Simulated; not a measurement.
# S on the Co(0001) surface

S atoms on one face of a Co(0001) slab of four planes, one for every nine atoms of the outermost plane. The atoms were relaxed with PBE. Deeper planes are drawn paler.

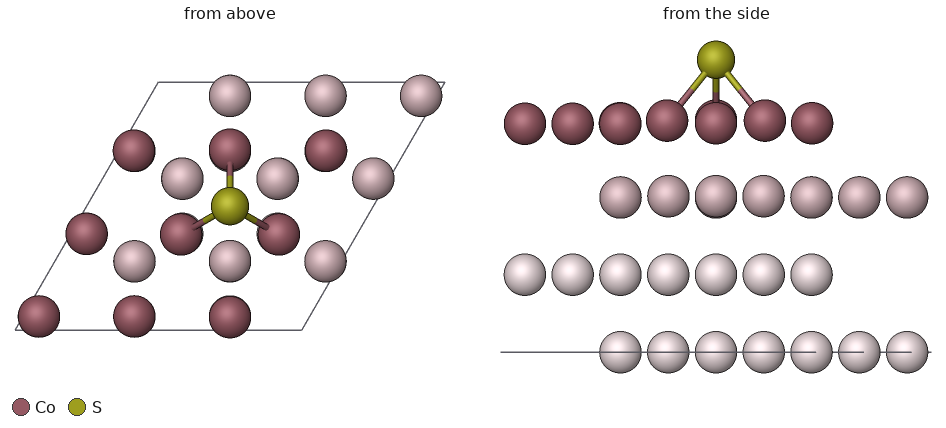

Each S sits in a hollow between three atoms, 1.65 Å above the outermost plane of Co, with S–Co distances of 2.18 Å. No atom of the second plane lies below it, which makes it the fcc hollow. Whether another site would be lower in energy isn't told by this run.

Cost of the run (relaxation of atoms, PBE, spin-polarised, Co36S, 37 atoms, k-mesh 4×4×1, cutoff 420 eV): 26 min of wall time on 4 threads of Arm Neoverse V1, shared host.
